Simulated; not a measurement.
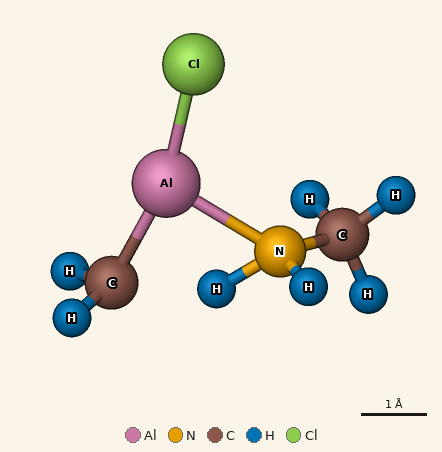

This is the input geometry for a constrained relaxation of C2H7AlClN. Style: ball-and-stick. Shown at a tilt.

The reaction that was planned forms N2–H5 and breaks Al1–N2, C4–H5 (atoms numbered from 1 in input order).

Computed with an electronic-structure code, RKS PBE0-D4/def2-SVP.

Input file:
```yaml
crystal:
  periodic: [false, false, false]
  atoms:
    - {symbol: Al, position_ang: [-1.279800, 0.353500, 0.814000]}
    - {symbol: N, position_ang: [-0.012800, -0.632600, -0.507400]}
    - {symbol: C, position_ang: [1.269700, -1.224300, -0.160200]}
    - {symbol: C, position_ang: [-0.646800, 1.940500, -0.036400]}
    - {symbol: H, position_ang: [0.018400, 0.565400, -0.605500]}
    - {symbol: Cl, position_ang: [-2.194400, -1.005200, 2.039300]}
    - {symbol: H, position_ang: [-0.344300, -1.021900, -1.384800]}
    - {symbol: H, position_ang: [1.173900, -2.300200, 0.012900]}
    - {symbol: H, position_ang: [2.020000, -1.061600, -0.940200]}
    - {symbol: H, position_ang: [1.626000, -0.762600, 0.760700]}
    - {symbol: H, position_ang: [-1.424000, 2.453700, -0.613300]}
    - {symbol: H, position_ang: [-0.206000, 2.695300, 0.621000]}
basis:
  gaussian: {orbitals: def2-SVP}
hamiltonian: {xc: pbe0, dispersion: d4}
relax: {f_tol: 0.04, max_steps: 150, escape_saddle: false, constraints: [{distance: [1, 4]}, {distance: [0, 1]}, {distance: [3, 4]}]}
```

Launched with:
```bash
dft run in.yaml --threads 8 --pin off --events-out ev --progress --plain --max-ram 19148MiB
```

### What does the optimiser find from here?

The atom that moves furthest after the best rigid fit is H11 (0.60 Å). Largest moves by element: H 0.60 Å, Cl 0.46 Å, N 0.20 Å, C 0.19 Å, Al 0.12 Å. Among the contacts that change: Al1–Cl6 2.045 → 2.106 Å, Al1–C4 1.909 → 1.850 Å, C3–H10 1.090 → 1.102 Å, C4–H11 1.096 → 1.106 Å. Bond angles that change, for instance: C4–Al1–Cl6 165.4° → 151.1°, Al1–C4–H12 116.1° → 124.3°, H5–N2–H7 108.7° → 115.9°. After 9 geometry steps the energy has fallen by 25.1 kJ/mol. The largest force component left free by the constraints goes from 0.99 to 0.018 eV/Å. Cost: 14 s on 8 threads of Arm Neoverse V1, with other jobs on the host.

History of the run:

```csv
step,"E − E(0), kJ/mol","largest force component, eV/Å"
0,0.00,0.9874
1,-9.62,0.3385
2,-11.88,0.1624
3,-15.87,0.2614
4,-18.59,0.9065
5,-22.34,0.4689
6,-24.64,0.1893
7,-24.99,0.0613
8,-25.09,0.0470
9,-25.13,0.0178
```

Final geometry:

```xyz
12

Al   -1.3315    0.2869    0.7227
N     0.0166   -0.4956   -0.6535
C     1.1657   -1.2435   -0.1717
C    -0.6888    1.9227    0.1454
H     0.1547    0.6898   -0.5072
Cl   -1.7988   -1.0710    2.2638
H    -0.2882   -0.7969   -1.5773
H     0.8992   -2.2697    0.1277
H     1.9707   -1.2947   -0.9230
H     1.5755   -0.7365    0.7172
H    -0.9782    2.1681   -0.8939
H    -0.6970    2.8405    0.7500
```

After the run, drawn alike:

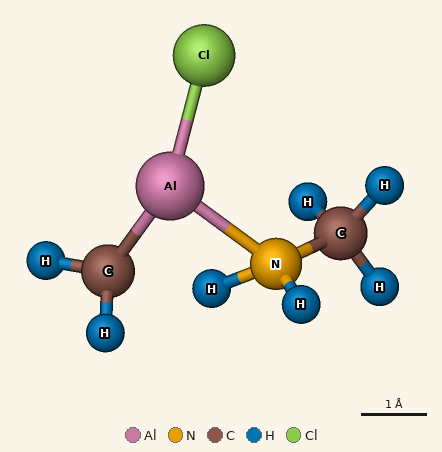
